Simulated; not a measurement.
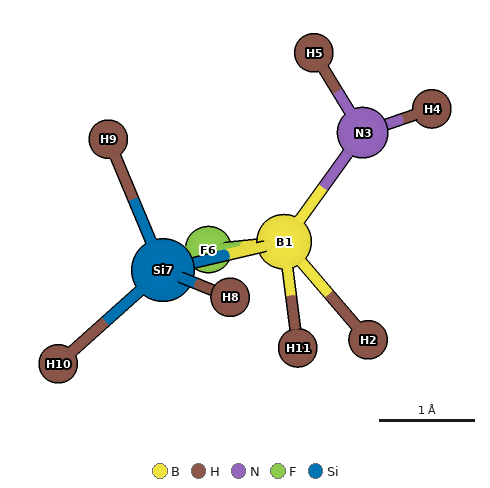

*The starting structure (ball-and-stick view, seen at a tilt; atoms are numbered from 1 in the order of the input).*

Run report: BSiNH7F, molecular dynamics (part 1 of 3)

BSiNH7F, computed with RKS B3LYP-D4/def2-SVP.

It belongs to a series of runs on one base structure; here: dynamics from the highest image of the converged band. Figures and captions count atoms from 1; the log counts them from 0 in places.

Input file:
```yaml
crystal:
  periodic: [false, false, false]
  atoms:
    - { symbol: B, position_ang: [0.093692, 0.263908, 0.055168] }
    - { symbol: H, position_ang: [-0.062716, -0.582357, 1.110024] }
    - { symbol: "N", position_ang: [1.473818, 0.046785, -0.372164] }
    - { symbol: H, position_ang: [1.696878, -0.895864, -0.683049] }
    - { symbol: H, position_ang: [1.821982, 0.706703, -1.062878] }
    - { symbol: F, position_ang: [-1.024349, 0.103572, -0.744942] }
    - { symbol: Si, position_ang: [0.093823, 2.309709, 0.795875] }
    - { symbol: H, position_ang: [1.015484, 2.587588, 1.935955] }
    - { symbol: H, position_ang: [0.628815, 2.959346, -0.438656] }
    - { symbol: H, position_ang: [-1.254028, 2.870839, 1.101502] }
    - { symbol: H, position_ang: [-0.171498, 0.418072, 1.307965] }
basis:
  gaussian: { orbitals: def2-SVP }
hamiltonian:
  xc: b3lyp
  dispersion: d4
md:
  timestep: 0.5
  n_steps: 200
  ensemble: nve
  temperature: 100.0
  initial_velocities: maxwell_boltzmann
  seed: 11086
```

Launch command:
```bash
dft run input.yaml --threads 2 --pin off --max-ram 3072MiB --backend cpu --events-out ev --progress --plain --runs-dir out
```

Log:
```
Engine: dft, x86_64-unknown-linux-gnu
Functional definition: B3LYP
  parameter a0 = 0.2
  parameter ax = 0.72
  parameter ac = 0.81
  exchange = (1 - a0 - ax)*slater_x + ax*b88_x + a0*exact_x
  correlation = (1 - ac)*vwn_rpa_c + ac*lyp_c
1021 factors; integrals over basis functions are off by at most 3.7e-4 eV
mean field evaluation 1: about -12863.1458 eV, gradient 5.6e1 eV
mean field evaluation 2: about -12854.9425 eV, gradient 8.2e1 eV
mean field evaluation 4: about -12869.3441 eV, gradient 3.1e0 eV
mean field evaluation 8: about -12869.3897 eV, gradient 7.8e-2 eV
mean field -12869.38974620 eV, -472.9413499870 hartree, gradient 1.7e-5 eV, S^2 0.000000; 0 other end points of the search recorded, 0 dependent functions left out
the calculation of the forces begins
reference -12869.39000028 eV, -472.9413593246 hartree; 21, 21 occupied and 74, 74 virtual orbitals, 1021 factors
md step     0: t =     0.00 fs  T =   100.0 K  F+E_penalty+E_count = -12869.69192220 eV  E_kin = 0.116334 eV  conserved = -12869.57558820 eV  (25 SCF iters)
these checks for a lower state are left out or cut short: starts, cluster_reference, orbital_swaps, neighbouring_geometries, increment
1021 factors; integrals over basis functions are off by at most 3.8e-4 eV
mean field evaluation 16: about -12869.3580 eV, gradient 6.4e-1 eV
mean field -12869.38633756 eV, -472.9412247221 hartree, gradient 2.3e-5 eV, S^2 0.000000; 0 other end points of the search recorded, 0 dependent functions left out
the calculation of the forces begins
reference -12869.38659208 eV, -472.9412340753 hartree; 21, 21 occupied and 74, 74 virtual orbitals, 1021 factors
md step     1: t =     0.50 fs  T =    97.2 K  F+E_penalty+E_count = -12869.68853964 eV  E_kin = 0.113032 eV  conserved = -12869.57550799 eV  (29 SCF iters)
[... from here on the SCF iterations and repeated set-up lines of each step are left out, up to the last step ...]
md step     2: t =     1.00 fs  T =    89.7 K  F+E_penalty+E_count = -12869.67964441 eV  E_kin = 0.104303 eV  conserved = -12869.57534113 eV  (30 SCF iters)
md step     3: t =     1.50 fs  T =    79.6 K  F+E_penalty+E_count = -12869.66779765 eV  E_kin = 0.092645 eV  conserved = -12869.57515260 eV  (23 SCF iters)
md step     4: t =     2.00 fs  T =    69.6 K  F+E_penalty+E_count = -12869.65594034 eV  E_kin = 0.080938 eV  conserved = -12869.57500250 eV  (23 SCF iters)
md step     5: t =     2.50 fs  T =    61.5 K  F+E_penalty+E_count = -12869.64642810 eV  E_kin = 0.071495 eV  conserved = -12869.57493275 eV  (23 SCF iters)
md step     6: t =     3.00 fs  T =    56.2 K  F+E_penalty+E_count = -12869.64036745 eV  E_kin = 0.065411 eV  conserved = -12869.57495601 eV  (23 SCF iters)
md step     7: t =     3.50 fs  T =    53.6 K  F+E_penalty+E_count = -12869.63739959 eV  E_kin = 0.062342 eV  conserved = -12869.57505716 eV  (23 SCF iters)
md step     8: t =     4.00 fs  T =    52.2 K  F+E_penalty+E_count = -12869.63595130 eV  E_kin = 0.060757 eV  conserved = -12869.57519439 eV  (22 SCF iters)
md step     9: t =     4.50 fs  T =    50.4 K  F+E_penalty+E_count = -12869.63390643 eV  E_kin = 0.058597 eV  conserved = -12869.57530906 eV  (24 SCF iters)
md step    10: t =     5.00 fs  T =    46.6 K  F+E_penalty+E_count = -12869.62953103 eV  E_kin = 0.054186 eV  conserved = -12869.57534459 eV  (24 SCF iters)
md step    11: t =     5.50 fs  T =    40.5 K  F+E_penalty+E_count = -12869.62234501 eV  E_kin = 0.047072 eV  conserved = -12869.57527272 eV  (23 SCF iters)
md step    12: t =     6.00 fs  T =    33.0 K  F+E_penalty+E_count = -12869.61352994 eV  E_kin = 0.038414 eV  conserved = -12869.57511615 eV  (23 SCF iters)
md step    13: t =     6.50 fs  T =    26.3 K  F+E_penalty+E_count = -12869.60554248 eV  E_kin = 0.030593 eV  conserved = -12869.57494962 eV  (23 SCF iters)
md step    14: t =     7.00 fs  T =    22.4 K  F+E_penalty+E_count = -12869.60095913 eV  E_kin = 0.026095 eV  conserved = -12869.57486397 eV  (23 SCF iters)
md step    15: t =     7.50 fs  T =    22.5 K  F+E_penalty+E_count = -12869.60110051 eV  E_kin = 0.026190 eV  conserved = -12869.57491024 eV  (22 SCF iters)
md step    16: t =     8.00 fs  T =    26.0 K  F+E_penalty+E_count = -12869.60525760 eV  E_kin = 0.030192 eV  conserved = -12869.57506575 eV  (22 SCF iters)
md step    17: t =     8.50 fs  T =    30.8 K  F+E_penalty+E_count = -12869.61103499 eV  E_kin = 0.035788 eV  conserved = -12869.57524749 eV  (23 SCF iters)
md step    18: t =     9.00 fs  T =    34.6 K  F+E_penalty+E_count = -12869.61560740 eV  E_kin = 0.040243 eV  conserved = -12869.57536408 eV  (23 SCF iters)
md step    19: t =     9.50 fs  T =    35.9 K  F+E_penalty+E_count = -12869.61712193 eV  E_kin = 0.041757 eV  conserved = -12869.57536528 eV  (23 SCF iters)
md step    20: t =    10.00 fs  T =    34.6 K  F+E_penalty+E_count = -12869.61549605 eV  E_kin = 0.040237 eV  conserved = -12869.57525878 eV  (23 SCF iters)
md step    21: t =    10.50 fs  T =    32.0 K  F+E_penalty+E_count = -12869.61233035 eV  E_kin = 0.037235 eV  conserved = -12869.57509552 eV  (26 SCF iters)
md step    22: t =    11.00 fs  T =    30.3 K  F+E_penalty+E_count = -12869.61013878 eV  E_kin = 0.035198 eV  conserved = -12869.57494115 eV  (22 SCF iters)
md step    23: t =    11.50 fs  T =    31.3 K  F+E_penalty+E_count = -12869.61132251 eV  E_kin = 0.036471 eV  conserved = -12869.57485184 eV  (23 SCF iters)
md step    24: t =    12.00 fs  T =    36.5 K  F+E_penalty+E_count = -12869.61727685 eV  E_kin = 0.042417 eV  conserved = -12869.57485956 eV  (23 SCF iters)
md step    25: t =    12.50 fs  T =    45.5 K  F+E_penalty+E_count = -12869.62787730 eV  E_kin = 0.052911 eV  conserved = -12869.57496594 eV  (23 SCF iters)
md step    26: t =    13.00 fs  T =    57.0 K  F+E_penalty+E_count = -12869.64145112 eV  E_kin = 0.066309 eV  conserved = -12869.57514234 eV  (23 SCF iters)
md step    27: t =    13.50 fs  T =    68.7 K  F+E_penalty+E_count = -12869.65523747 eV  E_kin = 0.079903 eV  conserved = -12869.57533471 eV  (23 SCF iters)
md step    28: t =    14.00 fs  T =    78.0 K  F+E_penalty+E_count = -12869.66624820 eV  E_kin = 0.090772 eV  conserved = -12869.57547651 eV  (24 SCF iters)
md step    29: t =    14.50 fs  T =    83.2 K  F+E_penalty+E_count = -12869.67231825 eV  E_kin = 0.096809 eV  conserved = -12869.57550947 eV  (30 SCF iters)
md step    30: t =    15.00 fs  T =    83.9 K  F+E_penalty+E_count = -12869.67299890 eV  E_kin = 0.097587 eV  conserved = -12869.57541175 eV  (30 SCF iters)
md step    31: t =    15.50 fs  T =    81.4 K  F+E_penalty+E_count = -12869.66986310 eV  E_kin = 0.094644 eV  conserved = -12869.57521915 eV  (23 SCF iters)
md step    32: t =    16.00 fs  T =    78.1 K  F+E_penalty+E_count = -12869.66592469 eV  E_kin = 0.090906 eV  conserved = -12869.57501860 eV  (24 SCF iters)
md step    33: t =    16.50 fs  T =    76.8 K  F+E_penalty+E_count = -12869.66429282 eV  E_kin = 0.089386 eV  conserved = -12869.57490701 eV  (23 SCF iters)
md step    34: t =    17.00 fs  T =    78.9 K  F+E_penalty+E_count = -12869.66670284 eV  E_kin = 0.091770 eV  conserved = -12869.57493239 eV  (24 SCF iters)
md step    35: t =    17.50 fs  T =    84.0 K  F+E_penalty+E_count = -12869.67277866 eV  E_kin = 0.097712 eV  conserved = -12869.57506644 eV  (23 SCF iters)
md step    36: t =    18.00 fs  T =    90.5 K  F+E_penalty+E_count = -12869.68046181 eV  E_kin = 0.105237 eV  conserved = -12869.57522457 eV  (29 SCF iters)
md step    37: t =    18.50 fs  T =    96.3 K  F+E_penalty+E_count = -12869.68729714 eV  E_kin = 0.111978 eV  conserved = -12869.57531941 eV  (30 SCF iters)
md step    38: t =    19.00 fs  T =   100.1 K  F+E_penalty+E_count = -12869.69176711 eV  E_kin = 0.116458 eV  conserved = -12869.57530937 eV  (30 SCF iters)
md step    39: t =    19.50 fs  T =   102.1 K  F+E_penalty+E_count = -12869.69396671 eV  E_kin = 0.118759 eV  conserved = -12869.57520800 eV  (30 SCF iters)
md step    40: t =    20.00 fs  T =   103.5 K  F+E_penalty+E_count = -12869.69542994 eV  E_kin = 0.120364 eV  conserved = -12869.57506610 eV  (30 SCF iters)
md step    41: t =    20.50 fs  T =   106.1 K  F+E_penalty+E_count = -12869.69836150 eV  E_kin = 0.123417 eV  conserved = -12869.57494423 eV  (30 SCF iters)
md step    42: t =    21.00 fs  T =   111.6 K  F+E_penalty+E_count = -12869.70469573 eV  E_kin = 0.129807 eV  conserved = -12869.57488903 eV  (26 SCF iters)
md step    43: t =    21.50 fs  T =   120.7 K  F+E_penalty+E_count = -12869.71534780 eV  E_kin = 0.140424 eV  conserved = -12869.57492365 eV  (28 SCF iters, 3 dispersion substeps)
md step    44: t =    22.00 fs  T =   133.1 K  F+E_penalty+E_count = -12869.72986180 eV  E_kin = 0.154824 eV  conserved = -12869.57503801 eV  (29 SCF iters, 3 dispersion substeps)
md step    45: t =    22.50 fs  T =   147.3 K  F+E_penalty+E_count = -12869.74655847 eV  E_kin = 0.171363 eV  conserved = -12869.57519526 eV  (29 SCF iters, 3 dispersion substeps)
md step    46: t =    23.00 fs  T =   161.4 K  F+E_penalty+E_count = -12869.76315472 eV  E_kin = 0.187820 eV  conserved = -12869.57533504 eV  (29 SCF iters, 3 dispersion substeps)
md step    47: t =    23.50 fs  T =   173.9 K  F+E_penalty+E_count = -12869.77774946 eV  E_kin = 0.202357 eV  conserved = -12869.57539225 eV  (29 SCF iters, 3 dispersion substeps)
md step    48: t =    24.00 fs  T =   184.4 K  F+E_penalty+E_count = -12869.78981840 eV  E_kin = 0.214489 eV  conserved = -12869.57532904 eV  (29 SCF iters, 3 dispersion substeps)
md step    49: t =    24.50 fs  T =   193.6 K  F+E_penalty+E_count = -12869.80037546 eV  E_kin = 0.225209 eV  conserved = -12869.57516652 eV  (29 SCF iters, 3 dispersion substeps)
md step    50: t =    25.00 fs  T =   203.2 K  F+E_penalty+E_count = -12869.81140162 eV  E_kin = 0.236448 eV  conserved = -12869.57495326 eV  (29 SCF iters, 3 dispersion substeps)
md step    51: t =    25.50 fs  T =   216.0 K  F+E_penalty+E_count = -12869.82608708 eV  E_kin = 0.251301 eV  conserved = -12869.57478654 eV  (29 SCF iters, 3 dispersion substeps)
md step    52: t =    26.00 fs  T =   234.3 K  F+E_penalty+E_count = -12869.84729496 eV  E_kin = 0.272534 eV  conserved = -12869.57476106 eV  (28 SCF iters, 3 dispersion substeps)
md step    53: t =    26.50 fs  T =   258.4 K  F+E_penalty+E_count = -12869.87554950 eV  E_kin = 0.300658 eV  conserved = -12869.57489158 eV  (29 SCF iters, 3 dispersion substeps)
md step    54: t =    27.00 fs  T =   286.9 K  F+E_penalty+E_count = -12869.90884175 eV  E_kin = 0.333733 eV  conserved = -12869.57510880 eV  (29 SCF iters, 3 dispersion substeps)
md step    55: t =    27.50 fs  T =   316.7 K  F+E_penalty+E_count = -12869.94377595 eV  E_kin = 0.368472 eV  conserved = -12869.57530371 eV  (29 SCF iters, 3 dispersion substeps)
md step    56: t =    28.00 fs  T =   345.4 K  F+E_penalty+E_count = -12869.97725828 eV  E_kin = 0.401867 eV  conserved = -12869.57539158 eV  (29 SCF iters, 3 dispersion substeps)
md step    57: t =    28.50 fs  T =   371.7 K  F+E_penalty+E_count = -12870.00781887 eV  E_kin = 0.432469 eV  conserved = -12869.57534947 eV  (29 SCF iters, 3 dispersion substeps)
md step    58: t =    29.00 fs  T =   396.1 K  F+E_penalty+E_count = -12870.03599910 eV  E_kin = 0.460783 eV  conserved = -12869.57521579 eV  (28 SCF iters, 3 dispersion substeps)
md step    59: t =    29.50 fs  T =   420.1 K  F+E_penalty+E_count = -12870.06381274 eV  E_kin = 0.488753 eV  conserved = -12869.57506018 eV  (28 SCF iters, 3 dispersion substeps)
md step    60: t =    30.00 fs  T =   445.9 K  F+E_penalty+E_count = -12870.09368736 eV  E_kin = 0.518736 eV  conserved = -12869.57495112 eV  (29 SCF iters, 3 dispersion substeps)
md step    61: t =    30.50 fs  T =   474.9 K  F+E_penalty+E_count = -12870.12737355 eV  E_kin = 0.552443 eV  conserved = -12869.57493064 eV  (26 SCF iters, 3 dispersion substeps)
md step    62: t =    31.00 fs  T =   507.4 K  F+E_penalty+E_count = -12870.16524678 eV  E_kin = 0.590246 eV  conserved = -12869.57500046 eV  (28 SCF iters, 3 dispersion substeps)
md step    63: t =    31.50 fs  T =   542.5 K  F+E_penalty+E_count = -12870.20626702 eV  E_kin = 0.631146 eV  conserved = -12869.57512095 eV  (28 SCF iters, 3 dispersion substeps)
md step    64: t =    32.00 fs  T =   578.8 K  F+E_penalty+E_count = -12870.24859880 eV  E_kin = 0.673367 eV  conserved = -12869.57523174 eV  (28 SCF iters, 3 dispersion substeps)
md step    65: t =    32.50 fs  T =   614.9 K  F+E_penalty+E_count = -12870.29056326 eV  E_kin = 0.715281 eV  conserved = -12869.57528247 eV  (29 SCF iters, 3 dispersion substeps)
md step    66: t =    33.00 fs  T =   650.0 K  F+E_penalty+E_count = -12870.33141319 eV  E_kin = 0.756154 eV  conserved = -12869.57525952 eV  (29 SCF iters, 3 dispersion substeps)
md step    67: t =    33.50 fs  T =   684.5 K  F+E_penalty+E_count = -12870.37153417 eV  E_kin = 0.796348 eV  conserved = -12869.57518629 eV  (29 SCF iters, 3 dispersion substeps)
md step    68: t =    34.00 fs  T =   719.5 K  F+E_penalty+E_count = -12870.41208249 eV  E_kin = 0.836984 eV  conserved = -12869.57509887 eV  (29 SCF iters, 3 dispersion substeps)
md step    69: t =    34.50 fs  T =   755.9 K  F+E_penalty+E_count = -12870.45442235 eV  E_kin = 0.879395 eV  conserved = -12869.57502701 eV  (29 SCF iters, 3 dispersion substeps)
md step    70: t =    35.00 fs  T =   794.8 K  F+E_penalty+E_count = -12870.49965482 eV  E_kin = 0.924658 eV  conserved = -12869.57499673 eV  (29 SCF iters, 3 dispersion substeps)
md step    71: t =    35.50 fs  T =   836.6 K  F+E_penalty+E_count = -12870.54823030 eV  E_kin = 0.973199 eV  conserved = -12869.57503092 eV  (28 SCF iters, 3 dispersion substeps)
md step    72: t =    36.00 fs  T =   880.6 K  F+E_penalty+E_count = -12870.59962253 eV  E_kin = 1.024485 eV  conserved = -12869.57513738 eV  (28 SCF iters, 3 dispersion substeps)
md step    73: t =    36.50 fs  T =   925.8 K  F+E_penalty+E_count = -12870.65225700 eV  E_kin = 1.076966 eV  conserved = -12869.57529092 eV  (29 SCF iters, 3 dispersion substeps)
md step    74: t =    37.00 fs  T =   970.0 K  F+E_penalty+E_count = -12870.70390692 eV  E_kin = 1.128465 eV  conserved = -12869.57544196 eV  (29 SCF iters, 3 dispersion substeps)
md step    75: t =    37.50 fs  T =  1011.6 K  F+E_penalty+E_count = -12870.75242463 eV  E_kin = 1.176876 eV  conserved = -12869.57554848 eV  (29 SCF iters, 3 dispersion substeps)
md step    76: t =    38.00 fs  T =  1049.4 K  F+E_penalty+E_count = -12870.79639441 eV  E_kin = 1.220804 eV  conserved = -12869.57559000 eV  (29 SCF iters, 3 dispersion substeps)
md step    77: t =    38.50 fs  T =  1083.0 K  F+E_penalty+E_count = -12870.83543786 eV  E_kin = 1.259870 eV  conserved = -12869.57556784 eV  (29 SCF iters, 3 dispersion substeps)
md step    78: t =    39.00 fs  T =  1112.9 K  F+E_penalty+E_count = -12870.87019887 eV  E_kin = 1.294711 eV  conserved = -12869.57548817 eV  (29 SCF iters, 3 dispersion substeps)
md step    79: t =    39.50 fs  T =  1140.6 K  F+E_penalty+E_count = -12870.90222055 eV  E_kin = 1.326859 eV  conserved = -12869.57536116 eV  (28 SCF iters, 3 dispersion substeps)
md step    80: t =    40.00 fs  T =  1167.8 K  F+E_penalty+E_count = -12870.93372752 eV  E_kin = 1.358508 eV  conserved = -12869.57521907 eV  (26 SCF iters, 3 dispersion substeps)
md step    81: t =    40.50 fs  T =  1196.5 K  F+E_penalty+E_count = -12870.96706860 eV  E_kin = 1.391941 eV  conserved = -12869.57512737 eV  (29 SCF iters, 3 dispersion substeps)
md step    82: t =    41.00 fs  T =  1228.0 K  F+E_penalty+E_count = -12871.00369308 eV  E_kin = 1.428537 eV  conserved = -12869.57515647 eV  (29 SCF iters, 3 dispersion substeps)
md step    83: t =    41.50 fs  T =  1261.7 K  F+E_penalty+E_count = -12871.04308864 eV  E_kin = 1.467762 eV  conserved = -12869.57532695 eV  (27 SCF iters, 3 dispersion substeps)
md step    84: t =    42.00 fs  T =  1295.4 K  F+E_penalty+E_count = -12871.08252023 eV  E_kin = 1.506950 eV  conserved = -12869.57557069 eV  (29 SCF iters, 3 dispersion substeps)
md step    85: t =    42.50 fs  T =  1325.8 K  F+E_penalty+E_count = -12871.11810777 eV  E_kin = 1.542348 eV  conserved = -12869.57575990 eV  (29 SCF iters, 3 dispersion substeps)
md step    86: t =    43.00 fs  T =  1350.4 K  F+E_penalty+E_count = -12871.14678053 eV  E_kin = 1.570990 eV  conserved = -12869.57579074 eV  (28 SCF iters, 3 dispersion substeps)
md step    87: t =    43.50 fs  T =  1368.7 K  F+E_penalty+E_count = -12871.16786001 eV  E_kin = 1.592206 eV  conserved = -12869.57565360 eV  (28 SCF iters, 3 dispersion substeps)
md step    88: t =    44.00 fs  T =  1382.1 K  F+E_penalty+E_count = -12871.18324460 eV  E_kin = 1.607810 eV  conserved = -12869.57543442 eV  (28 SCF iters, 3 dispersion substeps)
md step    89: t =    44.50 fs  T =  1393.3 K  F+E_penalty+E_count = -12871.19614279 eV  E_kin = 1.620881 eV  conserved = -12869.57526156 eV  (28 SCF iters, 3 dispersion substeps)
md step    90: t =    45.00 fs  T =  1404.5 K  F+E_penalty+E_count = -12871.20913950 eV  E_kin = 1.633902 eV  conserved = -12869.57523705 eV  (28 SCF iters, 3 dispersion substeps)
md step    91: t =    45.50 fs  T =  1416.0 K  F+E_penalty+E_count = -12871.22265620 eV  E_kin = 1.647272 eV  conserved = -12869.57538393 eV  (29 SCF iters, 3 dispersion substeps)
md step    92: t =    46.00 fs  T =  1426.1 K  F+E_penalty+E_count = -12871.23461808 eV  E_kin = 1.658987 eV  conserved = -12869.57563064 eV  (29 SCF iters, 3 dispersion substeps)
md step    93: t =    46.50 fs  T =  1431.8 K  F+E_penalty+E_count = -12871.24153456 eV  E_kin = 1.665686 eV  conserved = -12869.57584899 eV  (29 SCF iters, 3 dispersion substeps)
md step    94: t =    47.00 fs  T =  1430.8 K  F+E_penalty+E_count = -12871.24042754 eV  E_kin = 1.664506 eV  conserved = -12869.57592198 eV  (28 SCF iters, 3 dispersion substeps)
md step    95: t =    47.50 fs  T =  1422.4 K  F+E_penalty+E_count = -12871.23056953 eV  E_kin = 1.654760 eV  conserved = -12869.57580919 eV  (29 SCF iters, 3 dispersion substeps)
md step    96: t =    48.00 fs  T =  1408.4 K  F+E_penalty+E_count = -12871.21405761 eV  E_kin = 1.638485 eV  conserved = -12869.57557250 eV  (30 SCF iters, 3 dispersion substeps)
md step    97: t =    48.50 fs  T =  1392.1 K  F+E_penalty+E_count = -12871.19486061 eV  E_kin = 1.619524 eV  conserved = -12869.57533667 eV  (30 SCF iters, 3 dispersion substeps)
md step    98: t =    49.00 fs  T =  1376.8 K  F+E_penalty+E_count = -12871.17688987 eV  E_kin = 1.601674 eV  conserved = -12869.57521571 eV  (30 SCF iters, 3 dispersion substeps)
md step    99: t =    49.50 fs  T =  1364.2 K  F+E_penalty+E_count = -12871.16224234 eV  E_kin = 1.586998 eV  conserved = -12869.57524400 eV  (26 SCF iters, 3 dispersion substeps)
md step   100: t =    50.00 fs  T =  1354.1 K  F+E_penalty+E_count = -12871.15062167 eV  E_kin = 1.575245 eV  conserved = -12869.57537665 eV  (30 SCF iters, 3 dispersion substeps)
md step   101: t =    50.50 fs  T =  1344.8 K  F+E_penalty+E_count = -12871.13998162 eV  E_kin = 1.564442 eV  conserved = -12869.57553980 eV  (30 SCF iters, 3 dispersion substeps)
md step   102: t =    51.00 fs  T =  1334.1 K  F+E_penalty+E_count = -12871.12766171 eV  E_kin = 1.551986 eV  conserved = -12869.57567554 eV  (30 SCF iters, 3 dispersion substeps)
md step   103: t =    51.50 fs  T =  1320.0 K  F+E_penalty+E_count = -12871.11131630 eV  E_kin = 1.535563 eV  conserved = -12869.57575376 eV  (30 SCF iters, 3 dispersion substeps)
md step   104: t =    52.00 fs  T =  1301.2 K  F+E_penalty+E_count = -12871.08944030 eV  E_kin = 1.513682 eV  conserved = -12869.57575788 eV  (30 SCF iters, 3 dispersion substeps)
```

Timing: the B3LYP-D4/def2-SVP dynamics run behind this (11 atoms in its input) needed 3.8 min (wall time) on 2 threads of Intel Xeon 6975P-C (Granite Rapids), with a peak memory of 0.21 GiB. The host was shared with other jobs. The program was a development build.
